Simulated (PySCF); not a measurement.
C₄H₁₀OSi (SMILES C=CC[SiH2]OC)

```xyz
16

C    -2.8239    0.4593    0.6973
C    -1.6413    0.0397    1.1099
C    -0.9063   -1.1184    0.5366
Si    0.5499   -0.5573   -0.5495
O     1.5057    0.2286    0.4983
C     2.7203    0.8655    0.2442
H    -3.3576   -0.0456   -0.0920
H    -3.3122    1.3157    1.1306
H    -1.1250    0.5652    1.9022
H    -1.5749   -1.7214   -0.0760
H    -0.5338   -1.7491    1.3441
H     1.2482   -1.7081   -1.1377
H     0.1091    0.3237   -1.6366
H     3.4493    0.1629   -0.1666
H     2.5884    1.6834   -0.4680
H     3.0966    1.2649    1.1867
```

Geometry: GFN2-xTB.

Computed with B3LYP/def2-SVPD, SCF density, gas phase (PySCF 2.14.0).

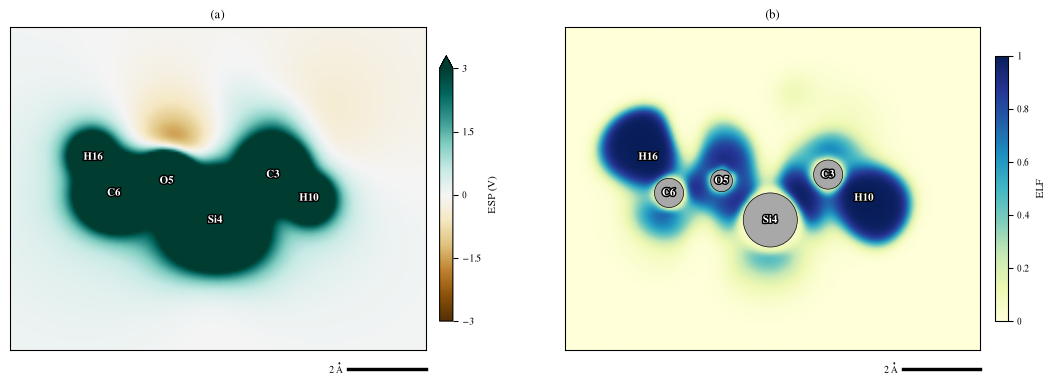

Figure 1. (a) molecular electrostatic potential; (b) ELF on the plane of atoms Si4, C3 and H10. Grey discs cover the atomic cores in the ELF map.

Question: Describe what can be read from this map.

Answer: Atoms in the plane: C, Si, O and H.
C–O (1.39 Å): the ELF peaks at about 0.90 between the atoms: a shared but strongly polarised pair.
Si–O (1.62 Å): the ELF peaks at about 0.85 between the atoms, as expected for a short, strongly polar bond.
C–Si (1.90 Å): the ELF peaks at about 0.95 between the atoms (a covalent bond).
C–H (1.09 Å): the ELF climbs to about 1 towards the hydrogen, as it does in any bond to H; an ordinary covalent bond to hydrogen.
The ELF also peaks beside O5, away from the bonds: lone-pair regions.
In this plane, outside the dense part of the molecule, the potential is most negative (−1.5 V) near O5.

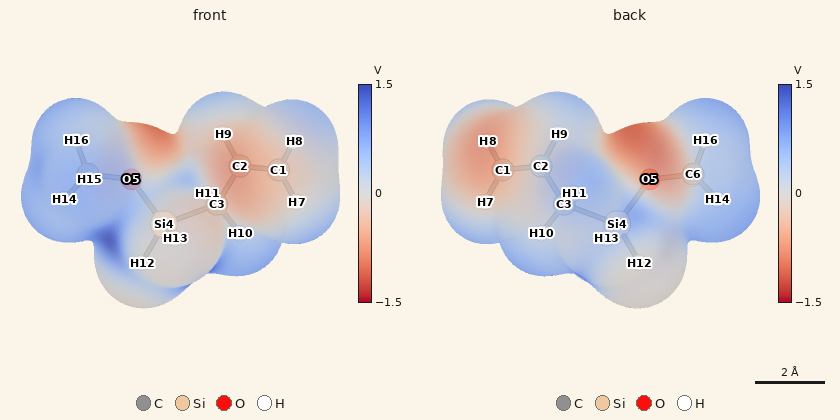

Figure 2. The molecular electrostatic potential painted on the density surface at 0.002 e/bohr³, seen from the front and from behind; the colour scale runs from red (negative) to blue (positive).

Question: Which sites attract a positive test charge, and which a negative one?

Answer: A positive charge is drawn to the negative regions and a negative charge to the positive ones. The most negative region (about −1.0 V) lies over O5, the most positive (about +1.3 V) over Si4. O5 is a likely acceptor of a hydrogen bond.

Question: How polar is the molecule by this calculation?

Answer: Its dipole moment is 1.02 D.

The TDDFT B3LYP/def2-SVPD run behind this (16 atoms in its input) took 65 s (wall time) on one thread of Arm Neoverse N1, with a peak memory of 0.81 GiB. The host was shared, so the time is rough.
